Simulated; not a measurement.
# CuCl (model cell, started as CsCl type): from the cell to its phonons

Wanted: phonon frequencies of CuCl (model cell, started as CsCl type) and what follows from them.

Method: DFT PBEsol, scalar-relativistic, plane waves, PAW; PAW set soft_1.

The structure was built from a prototype and need not be the compound's stable phase.

### Step 1. Set-up

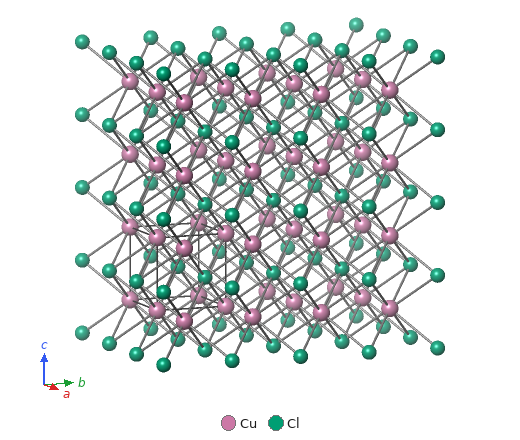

Start, viewed slightly off an axis; copper pink, chlorine teal. 2×3×3 cells are drawn. Some periodic images of atoms are drawn too.

### Step 2. Bringing the structure to rest

The cell and atoms are relaxed, since residual forces and stress would shift the frequencies.

The input, input.yaml:

```yaml
crystal:
  lattice:
    - [3.09829, 0.0, 0.0]
    - [0.0, 3.09829, 0.0]
    - [0.0, 0.0, 3.09829]
  atoms:
    - { symbol: Cu, position: [0.0, 0.0, 0.0] }
    - { symbol: Cl, position: [0.5, 0.5, 0.5] }
kpoints:
  mp_grid: { grid: [14, 14, 14] }
hamiltonian:
  xc: pbesol
  pseudopotentials: { kind: paw, paw: { folder: soft_1 }, xc_functional: pbe }
scf:
  occupations: { method: gaussian, width: 0.1 }
output:
  forces: true
  stress: true
  eigenvalues: true
  write_density: true
  write_potential: true
  elf: true
  volumetric_format: npy
relax:
  adjacent_minimum: "off"
  f_tol: 0.005
  max_steps: 80
  cell: { stress_tol: 0.05 }
```

Started as:

```sh
$ dft run input.yaml --threads 4 --pin off --max-ram 10240MiB --backend cpu --events-out ev --progress --plain --runs-dir out
```

Numbers of over 12 decimals in the logs are rounded to 6 here.

The program printed:

```text
Engine: dft, aarch64-unknown-linux-gnu
Pseudopotentials: kind: paw
Pseudopotential: Cu, paw, valence charge 19, recommended cutoff 420 eV (normal), soft_1/Cu.paw
Pseudopotential: Cl, paw, valence charge 7, recommended cutoff 420 eV (normal), soft_1/Cl.paw
Functional definition: PBEsol
  exchange = pbesol_x
  correlation = pbesol_c
Crystal: 2 atoms, lattice volume = 29.742 Å³
Basis set: ecut = 420 eV, 587 PW (Γ), exchange–correlation on 48×48×48 points (8 copies of the dense FFT grid, shifted against one another)
Bands: 17, of which v1, the nominal top of the filled ones, is band 13 counted from 1 (12 counted from 0)
Symmetry: 48 space group operations
Space group: Pm-3m (ITA 221), of the structure as read, at distance tolerance 3.1e-5 Å
k-points: 120 of 2744
Non-local potential: Cu, projectors of the file, l = 0: 3, l = 1: 2, l = 2: 3, l = 3: 1
Non-local potential: Cl, projectors of the file, l = 0: 2, l = 1: 2, l = 2: 1
PAW form: soft (Blöchl's): semilocal exchange-correlation on the pseudo side does not see the compensation charge
PAW frozen core: Cu, regenerated for the run's functional, and the local potential with it (the file was generated under x = pbe(κ = 0.804, μ = 0.219515), c = pbe(β = 0.066725))
PAW frozen core: Cl, regenerated for the run's functional, and the local potential with it (the file was generated under x = pbe(κ = 0.804, μ = 0.219515), c = pbe(β = 0.066725))
PAW one-centre angular grid: Cu, 590 points (default); XC on 64 Gauss nodes
PAW one-centre angular grid: Cl, 110 points (default); XC on 64 Gauss nodes
Initial density: superposition of atomic densities (chi_scale 0.1, normalization cell, long waves kept (reshape's long-wave potential 0.00 eV rms))
Initial wavefunctions: pseudopotential atomic-orbital guess
Functional: x = pbesol(κ = 0.804, μ = 0.123457), c = pbesol(β = 0.046)
SCF iter   1: F=—  HF=-7650.192313 eV  |F-HF|=—  |Δ(HF+E_count)|=         —  Δρ=1.08e-1  dr2=2.87e0  ethr=3.10e-3  ⟨swp⟩=5.5  Hψ=9832  notcnv=0
preconditioner: auto → none  [insulator: Δε(μ)=0.357 eV  Ē_g=11.662 eV  σ=0.100 eV  W_gap=0.98  n_scr=6 (ndim 8)  ℏωp=28.9 eV  f_vac=0.000  D(μ)=0.00/eV (n_scr^D=0)  ε∞_Penn≈7.1]
SCF iter   2: F=—  HF=-7650.536986 eV  |F-HF|=—  |Δ(HF+E_count)|=   3.45e-1  Δρ=1.93e-1  dr2=6.62e0  ethr=3.10e-3  ⟨swp⟩=3.4  Hψ=5590  notcnv=0  recentre
SCF iter   3: F=—  HF=-7649.501275 eV  |F-HF|=—  |Δ(HF+E_count)|=    1.04e0  Δρ=2.80e-2  dr2=2.08e-1  ethr=3.10e-3  ⟨swp⟩=2.4  Hψ=5028  notcnv=0
SCF iter   4: F=—  HF=-7649.469500 eV  |F-HF|=—  |Δ(HF+E_count)|=   3.18e-2  Δρ=1.28e-2  dr2=1.75e-2  ethr=8.01e-4  ⟨swp⟩=2.0  Hψ=3924  notcnv=0
SCF iter   5: F=—  HF=-7649.478466 eV  |F-HF|=—  |Δ(HF+E_count)|=   8.97e-3  Δρ=5.11e-3  dr2=2.83e-3  ethr=6.71e-5  ⟨swp⟩=2.0  Hψ=3260  notcnv=0
SCF iter   6: F=—  HF=-7649.480558 eV  |F-HF|=—  |Δ(HF+E_count)|=   2.09e-3  Δρ=2.58e-3  dr2=1.10e-3  ethr=1.09e-5  ⟨swp⟩=2.1  Hψ=2514  notcnv=0
SCF iter   7: F=—  HF=-7649.480438 eV  |F-HF|=—  |Δ(HF+E_count)|=   1.21e-4  Δρ=9.04e-4  dr2=1.58e-4  ethr=4.24e-6  ⟨swp⟩=1.0  Hψ=2044  notcnv=0
SCF iter   8: F=—  HF=-7649.480415 eV  |F-HF|=—  |Δ(HF+E_count)|=   2.26e-5  Δρ=3.65e-4  dr2=2.59e-5  ethr=6.09e-7  ⟨swp⟩=1.5  Hψ=2272  notcnv=0
SCF iter   9: F=—  HF=-7649.480407 eV  |F-HF|=—  |Δ(HF+E_count)|=   8.39e-6  Δρ=1.79e-5  dr2=5.22e-8  ethr=3.85e-10  ⟨swp⟩=8.9  Hψ=15149  notcnv=0
SCF iter  10: F=-7649.480407 eV  HF=-7649.480407 eV  |F-HF|=5.45e-10  |Δ(HF+E_count)|=   1.13e-8  Δρ=1.18e-6  dr2=3.83e-10  ethr=2.01e-10  ⟨swp⟩=5.9  Hψ=11235  notcnv=0
the search or the solves at the SCF's close seem to have found levels that the self-consistency loop had missed (the run counts 1). By its estimate they hold under 1e-12 electrons; where the run keeps them, the occupations were computed again with them
SCF 1 converged in 10 iterations: F = -7649.480407 eV  dr2 = 3.83e-10
  greatest PAW one-centre occupation: 1.000 electrons in one spin orbital (limit 2), on the Cu atom at site 0 (counted from 0), in its partial waves of l = 0
relax step   1: F+E_penalty+E_count = -7649.48040657 eV  Δ(F+E_penalty+E_count) = +0.000e0 eV  max|allowed force component| = 2.169e-30 eV/Å  Δτ_max = 0.0000 Å  P = +1.316 GPa  Ω = 29.742 Å³  (10 SCF iters, dr2 threshold 1.00e-7 eV, accepted)
Crystal: 2 atoms, lattice volume = 30.111 Å³
Basis set: ecut = 420 eV, 619 PW (Γ), exchange–correlation on 48×48×48 points (8 copies of the dense FFT grid, shifted against one another)
Initial density: handed on by an earlier stage of this run
Initial wavefunctions: those handed on with the density
iter 1 solved again at ethr=1.98e-7 eV; its pass at ethr=3.10e-3 eV (dr2=5.15e-5 eV) is discarded
SCF iter   1: F=—  HF=-7649.481968 eV  |F-HF|=—  |Δ(HF+E_count)|=         —  Δρ=5.67e-4  dr2=4.12e-5  ethr=1.98e-7  ⟨swp⟩=2.0  Hψ=12324  notcnv=0
preconditioner: auto → none  [insulator: Δε(μ)=0.357 eV  Ē_g=10.679 eV  σ=0.100 eV  W_gap=0.96  n_scr=6 (ndim 8)  ℏωp=28.7 eV  f_vac=0.000  D(μ)=0.03/eV (n_scr^D=0)  ε∞_Penn≈8.2]
SCF iter   2: F=—  HF=-7649.481953 eV  |F-HF|=—  |Δ(HF+E_count)|=   1.47e-5  Δρ=1.35e-4  dr2=6.05e-6  ethr=1.59e-7  ⟨swp⟩=2.1  Hψ=2805  notcnv=0
SCF iter   3: F=—  HF=-7649.481952 eV  |F-HF|=—  |Δ(HF+E_count)|=   1.33e-6  Δρ=9.05e-5  dr2=1.12e-6  ethr=2.33e-8  ⟨swp⟩=2.0  Hψ=2640  notcnv=0
iter 4 did not close the SCF: its close was put off for the readings that it lacked (scf_convergence_deferred on its scf_iter line)
SCF iter   4: F=-7649.481951 eV  HF=-7649.481951 eV  |F-HF|=5.07e-10  |Δ(HF+E_count)|=   2.23e-7  Δρ=3.32e-6  dr2=1.99e-9  ethr=4.29e-9  ⟨swp⟩=2.2  Hψ=3021  notcnv=0
iter 5 did not close the SCF: its close was put off for the readings that it lacked (scf_convergence_deferred on its scf_iter line)
SCF iter   5: F=-7649.481951 eV  HF=-7649.481951 eV  |F-HF|=3.37e-11  |Δ(HF+E_count)|=  4.09e-11  Δρ=5.47e-7  dr2=3.19e-11  ethr=7.66e-12  ⟨swp⟩=2.1  Hψ=3183  notcnv=0
SCF iter   6: F=-7649.481951 eV  HF=-7649.481951 eV  |F-HF|=9.09e-13  |Δ(HF+E_count)|=  3.73e-11  Δρ=9.75e-8  dr2=1.08e-12  ethr=1.00e-12  ⟨swp⟩=4.0  Hψ=8645  notcnv=0
SCF 2 converged in 6 iterations: F = -7649.481951 eV  dr2 = 1.08e-12
relax step   2: F+E_penalty+E_count = -7649.48195135 eV  Δ(F+E_penalty+E_count) = -1.545e-3 eV  max|allowed force component| = 1.479e-31 eV/Å  Δτ_max = 0.0000 Å  P = +0.326 GPa  Ω = 30.111 Å³  energy of the carried Pulay correction = -3.313e-4 eV  (6 SCF iters, dr2 threshold 2.00e-7 eV, accepted)
Crystal: 2 atoms, lattice volume = 30.234 Å³
iter 1 solved again at ethr=2.16e-8 eV; its pass at ethr=3.10e-3 eV (dr2=5.63e-6 eV) is discarded
SCF iter   1: F=—  HF=-7649.481977 eV  |F-HF|=—  |Δ(HF+E_count)|=         —  Δρ=1.84e-4  dr2=4.47e-6  ethr=2.16e-8  ⟨swp⟩=2.0  Hψ=12050  notcnv=0
preconditioner: auto → none  [insulator: Δε(μ)=0.345 eV  Ē_g=10.656 eV  σ=0.100 eV  W_gap=0.96  n_scr=6 (ndim 8)  ℏωp=28.7 eV  f_vac=0.000  D(μ)=0.03/eV (n_scr^D=0)  ε∞_Penn≈8.2]
SCF iter   2: F=—  HF=-7649.481971 eV  |F-HF|=—  |Δ(HF+E_count)|=   5.84e-6  Δρ=4.49e-5  dr2=6.90e-7  ethr=1.72e-8  ⟨swp⟩=2.2  Hψ=2863  notcnv=0
iter 3 did not close the SCF: its close was put off for the readings that it lacked (scf_convergence_deferred on its scf_iter line)
SCF iter   3: F=-7649.481971 eV  HF=-7649.481971 eV  |F-HF|=3.90e-8  |Δ(HF+E_count)|=   1.54e-7  Δρ=2.95e-5  dr2=1.24e-7  ethr=2.65e-9  ⟨swp⟩=2.0  Hψ=2607  notcnv=0
iter 4 did not close the SCF: its close was put off for the readings that it lacked (scf_convergence_deferred on its scf_iter line)
SCF iter   4: F=-7649.481971 eV  HF=-7649.481971 eV  |F-HF|=3.37e-11  |Δ(HF+E_count)|=   2.59e-8  Δρ=9.89e-7  dr2=1.27e-10  ethr=4.79e-10  ⟨swp⟩=2.1  Hψ=3007  notcnv=0
iter 5 did not close the SCF: its close was put off for the readings that it lacked (scf_convergence_deferred on its scf_iter line)
SCF iter   5: F=-7649.481971 eV  HF=-7649.481971 eV  |F-HF|=0.00e0  |Δ(HF+E_count)|=  3.55e-11  Δρ=1.72e-7  dr2=3.80e-12  ethr=1.00e-12  ⟨swp⟩=2.3  Hψ=3277  notcnv=0
SCF iter   6: F=-7649.481971 eV  HF=-7649.481971 eV  |F-HF|=9.09e-13  |Δ(HF+E_count)|=  9.09e-13  Δρ=3.94e-8  dr2=1.61e-13  ethr=1.00e-12  ⟨swp⟩=4.0  Hψ=8346  notcnv=0
SCF 3 converged in 6 iterations: F = -7649.481971 eV  dr2 = 1.61e-13
relax step   3: F+E_penalty+E_count = -7649.48197123 eV  Δ(F+E_penalty+E_count) = -1.988e-5 eV  max|allowed force component| = 2.235e-30 eV/Å  Δτ_max = 0.0000 Å  P = +0.011 GPa  Ω = 30.234 Å³  energy of the carried Pulay correction = -4.407e-4 eV  (6 SCF iters, dr2 threshold 2.00e-7 eV, accepted)
Initial wavefunctions: pseudopotential atomic-orbital guess (no wavefunctions were taken with the density)
iter 1 solved again at ethr=7.01e-7 eV; its pass at ethr=3.10e-3 eV (dr2=1.82e-4 eV) is discarded
SCF iter   1: F=—  HF=-7649.482296 eV  |F-HF|=—  |Δ(HF+E_count)|=         —  Δρ=4.77e-4  dr2=1.68e-6  ethr=7.01e-7  ⟨swp⟩=3.5  Hψ=15617  notcnv=0
preconditioner: auto → none  [insulator: Δε(μ)=0.344 eV  Ē_g=10.656 eV  σ=0.100 eV  W_gap=0.96  n_scr=6 (ndim 8)  ℏωp=28.7 eV  f_vac=0.000  D(μ)=0.03/eV (n_scr^D=0)  ε∞_Penn≈8.2]
SCF iter   2: F=—  HF=-7649.482382 eV  |F-HF|=—  |Δ(HF+E_count)|=   8.64e-5  Δρ=2.50e-4  dr2=1.24e-6  ethr=6.47e-9  ⟨swp⟩=2.1  Hψ=3463  notcnv=0
SCF iter   3: F=—  HF=-7649.482406 eV  |F-HF|=—  |Δ(HF+E_count)|=   2.36e-5  Δρ=5.81e-5  dr2=3.73e-7  ethr=4.78e-9  ⟨swp⟩=2.0  Hψ=2647  notcnv=0
SCF iter   4: F=—  HF=-7649.482406 eV  |F-HF|=—  |Δ(HF+E_count)|=   3.54e-7  Δρ=6.74e-6  dr2=6.68e-10  ethr=1.43e-9  ⟨swp⟩=2.7  Hψ=3355  notcnv=0
SCF iter   5: F=—  HF=-7649.482406 eV  |F-HF|=—  |Δ(HF+E_count)|=   1.85e-8  Δρ=3.74e-7  dr2=2.61e-11  ethr=2.57e-12  ⟨swp⟩=2.1  Hψ=3114  notcnv=0
SCF iter   6: F=-7649.482406 eV  HF=-7649.482406 eV  |F-HF|=3.64e-12  |Δ(HF+E_count)|=  1.00e-11  Δρ=7.62e-8  dr2=2.78e-13  ethr=1.00e-12  ⟨swp⟩=5.2  Hψ=8169  notcnv=0
SCF 4 converged in 6 iterations: F = -7649.482406 eV  dr2 = 2.78e-13
relax step   4: F+E_penalty+E_count = -7649.48240628 eV  Δ(F+E_penalty+E_count) = -4.351e-4 eV  max|allowed force component| = 2.958e-30 eV/Å  Δτ_max = 0.0000 Å  P = +0.006 GPa  Ω = 30.234 Å³  stress off target by 6.12e-3 GPa  SCF on the basis re-selected at this cell (its energy is not comparable with the rows above)  (6 SCF iters)
basis re-selected at this cell: Δ(F+E_penalty+E_count) = -4.351e-4 eV, ΔP = -0.005 GPa vs the last step (what re-selecting the basis moved, of the pressure what is left beyond the Pulay correction that the steps carried, after the strain that the cell walked since its last selection, with what the two solves' SCF thresholds leave and, on support functions, any second-order correction that the steps lacked; it is no m [...]
SCF converged after 6 iterations
Free energy (F): -7649.482406 eV
Harris-Foulkes:  -7649.482406 eV  (|F-HF|=3.64e-12)
Internal energy: -7649.482264 eV  (E = F + TS)
E sigma→0 (E₀):  -7649.482335 eV
Entropy (-TS):   -0.000142 eV (-0.071 meV/atom)
Fermi energy:    10.538680 eV
--- Per-component energies (eV) ---
  E_band       = -429.578810
  E_kinetic    = 411.473810
  E_local      = -5617.216535  (includes V_loc(G=0)·N_el)
  E_nonlocal   = 942.258350
  E_hartree    = 2399.125738
  E_xc         = -172.267538
  E_vxc        = -201.417967  (∫ρ·V_xc dr)
  E_paw        = -2431.632113  (= ΣΔE_a)
  E_vpaw       = -762.929156  (= ΣTr[D̂ρ^β])
  E_aug_tail   = 0.001200  (compensation charges beyond the density's cutoff)
  E_ewald      = -3181.509811
  E_core_change = 0.284635  (= ΣΔE_core)
  E_smearing   = -0.000142  (= −TS)
  E_closure    = -0.000000  (closes the sum)
  Σ components = -7649.482406   (vs F -7649.482406, Δ=0.00e0)
--- Forces (eV/Å), atoms counted from 1 ---
  atom   1  Cu     0.00000000    -0.00000000     0.00000000
  atom   2  Cl    -0.00000000    -0.00000000     0.00000000
  max |Σ_I F_I| component: 5.65e-30 eV/Å
--- Stress (GPa, compression-positive) ---
        0.006116       0.000000      -0.000000
        0.000000       0.006116       0.000000
        0.000000       0.000000       0.006116
  P = ⅓ Tr σ = 0.0061 GPa (0.061 kbar)
--- Band table (eV; the first three rows and the last of 120) ---
  k-point 0: bands = [... 9 lower, 8.3808, 9.3444, 9.3444, 9.3444, 10.3990, 18.0383, 18.0383, 24.4268]
  k-point 1: bands = [... 9 lower, 8.5429, 9.3472, 9.3963, 9.3963, 10.7559, 18.0613, 18.1848, 23.7873]
  k-point 2: bands = [... 9 lower, 8.7378, 9.3550, 9.5397, 9.5397, 11.4651, 18.1279, 18.5134, 22.7048]
  k-point 119: bands = [... 9 lower, 9.6193, 10.3423, 10.3423, 10.3423, 13.2093, 13.2093, 13.2093, 16.1878]
--- Relaxed structure (3 steps of the walk, 3 accepted, 1 SCFs on fresh bases) ---
  F+E_penalty+E_count = -7649.48240628 eV   max|allowed force component| = 2.958e-30 eV/Å   (the final SCF, on the basis selected at the relaxed cell)
  cell:  # Å, volume = 30.2340 Å³
    - [3.115290, 0, 0]
    - [0, 3.115290, 0.0]
    - [0, 0.0, 3.115290]
  atoms:
    - { symbol: Cu, position: [0, 0, 0] }
    - { symbol: Cl, position: [0.500000, 0.500000, 0.500000] }
```

It took 5 s on 4 threads of Arm Neoverse V1, shared host; peak memory 0.37 GiB.

Relaxation path:

| step | energy less that of the first step (eV) | largest force component (eV/Å) | pressure (GPa) | volume (Å³) |
| --- | --- | --- | --- | --- |
| 1 | 0.0000 | 0.0000 | 1.32 | 29.74 |
| 2 | -0.0015 | 0.0000 | 0.33 | 30.11 |
| 3 | -0.0016 | 0.0000 | 0.01 | 30.23 |
| 4* | -0.0020 | 0.0000 | 0.01 | 30.23 |

Relaxation steps marked * repeat the geometry before them on a plane-wave basis chosen anew for their cell, so energy and pressure can jump there.

The run keeps the 48 symmetry operations that it works with, so distortions that break them were not tested.

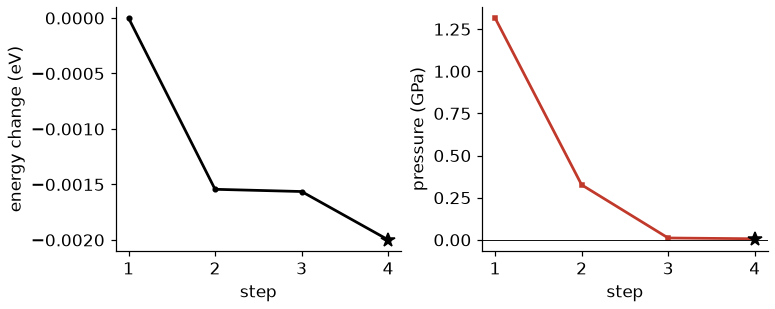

Energy and pressure along the relaxation. Stars mark steps on a basis chosen anew.

| conventional cell, symmetrised | before | after | change |
| --- | --- | --- | --- |
| a (Å) | 3.098 | 3.115 | +0.5 % |
| b (Å) | 3.098 | 3.115 | +0.5 % |
| c (Å) | 3.098 | 3.115 | +0.5 % |
| volume (Å³/atom) | 14.87 | 15.12 | +1.7 % |

Final coordinates:

```xyz
2
Lattice="3.1153 0.0000 0.0000 0.0000 3.1153 0.0000 0.0000 0.0000 3.1153" Properties=species:S:1:pos:R:3 pbc="T T T"
Cu    0.0000    0.0000    0.0000
Cl    1.5576    1.5576    1.5576
```

This step gave:

```yaml
pressure: 0.006116 GPa
volume_per_atom: 15.12 Å³
gap_on_the_k_mesh: 0 eV
```

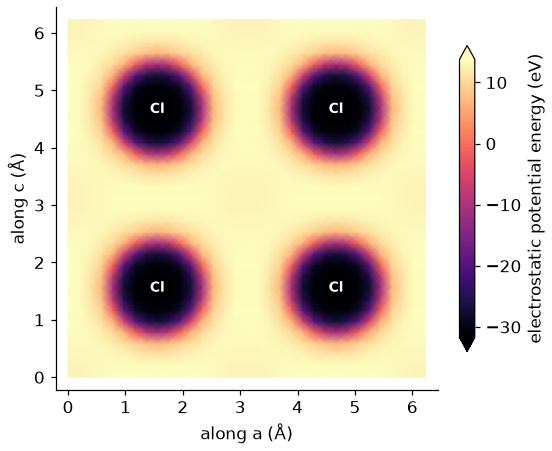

Electrostatic potential energy in the ac plane at fractional y = 0.500, with atoms of Cl within 0.2 Å of it. With pseudopotentials it is smooth inside the atoms' cores, unlike the true potential.

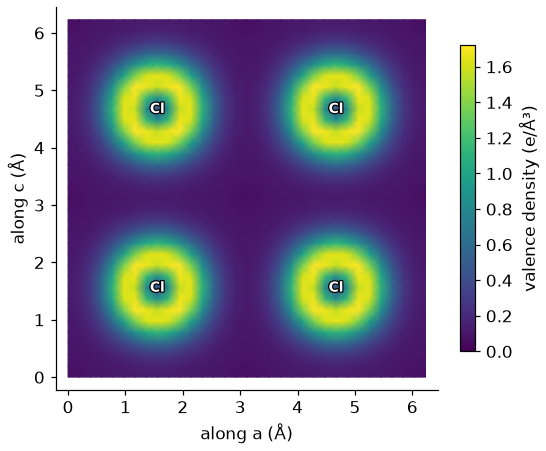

Valence density in the ac plane at fractional y = 0.500, with atoms of Cl within 0.2 Å of it. It is the smooth field of the valence electrons, not physical close to the nuclei.

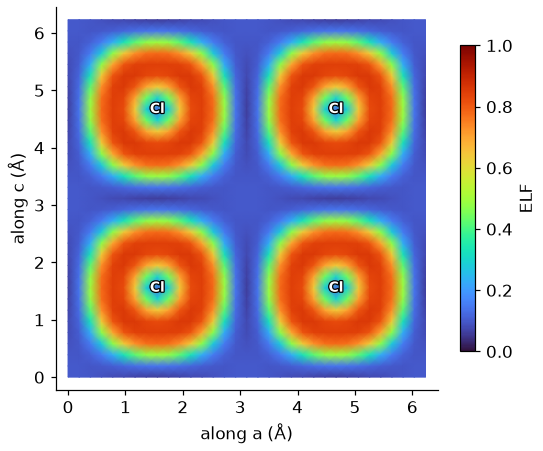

ELF in the ac plane at fractional y = 0.500, with atoms of Cl within 0.2 Å of it. It is the smooth field of the valence electrons, not physical close to the nuclei.

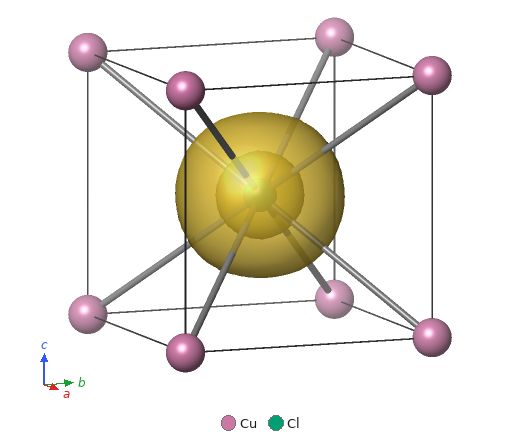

Surface of ELF = 0.78.

In this step the volume went from 14.87 to 15.12 Å³/atom.

### Step 3. Relaxing to small forces for the phonons

Phonons need a cell at rest on their own settings, so the relaxation is repeated with tight tolerances on forces and stress on the k mesh and occupations of the first response run.

The input, input.yaml:

```yaml
crystal:
  lattice:
    - [3.115290067, 0.0, 0.0]
    - [0.0, 3.115290067, 0.0]
    - [0.0, 0.0, 3.115290067]
  atoms:
    - { symbol: Cu, position: [0.0, 0.0, 0.0] }
    - { symbol: Cl, position: [0.5, 0.5, 0.5] }
kpoints:
  mp_grid: { grid: [16, 16, 16] }
hamiltonian:
  xc: pbesol
  pseudopotentials: { kind: paw, paw: { folder: soft_1 }, xc_functional: pbe }
scf:
  occupations: { method: methfessel_paxton, width: 0.2 }
output:
  forces: true
  stress: true
  eigenvalues: true
relax:
  adjacent_minimum: "off"
  f_tol: 0.001
  max_steps: 60
  cell: { stress_tol: 0.01 }
```

The program printed:

```text
[...]
Crystal: 2 atoms, lattice volume = 30.234 Å³
Basis set: ecut = 420 eV, 619 PW (Γ), exchange–correlation on 48×48×48 points (8 copies of the dense FFT grid, shifted against one another)
Bands: 17, of which v1, the nominal top of the filled ones, is band 13 counted from 1 (12 counted from 0)
Symmetry: 48 space group operations
[...]
k-points: 165 of 4096
[...]
k-point 164: bands = [... 9 lower, 9.6339, 10.3570, 10.3570, 10.3570, 13.2195, 13.2195, 13.2195, 16.2056]
--- Relaxed structure (3 steps of the walk, 3 accepted, 1 SCFs on fresh bases) ---
[...]
cell:  # Å, volume = 30.2117 Å³
    - [3.114525, 0, 0]
    - [0, 3.114525, 0]
    - [0, 0, 3.114525]
  atoms:
    - { symbol: Cu, position: [0, 0, 0] }
    - { symbol: Cl, position: [0.5, 0.5, 0.5] }
[key lines of the parts left out:]
SCF converged after 7 iterations
Free energy (F): -7649.478578 eV
Fermi energy:    10.454871 eV
P = ⅓ Tr σ = 0.0006 GPa (0.006 kbar)
```

Wall time 5.8 s (4 threads); peak memory 0.38 GiB; 21 s of CPU time.

Little changed from the start: no atom moved by 0.005 Å and no cell edge by 0.1 %.

Numbers from this step:

| Item | Value |
| --- | --- |
| pressure | 5.53e-4 GPa |
| volume per atom | 15.11 Å³ |

The forces vanish by symmetry and the pressure is 0.001 GPa, within the tolerances set. The cell now holds 15.11 Å³/atom.

(Continued in part 2 of 2.)

[Logs are printed without paths, hosts, clocks, repeated set-up lines and the standing remarks that a program may print on its own settings, such as how far it seeks lower states.]

[Hosts, paths, dates, database ids (printed as entryN), source tags and the programs' standing remarks are cut or masked in the printed files.]
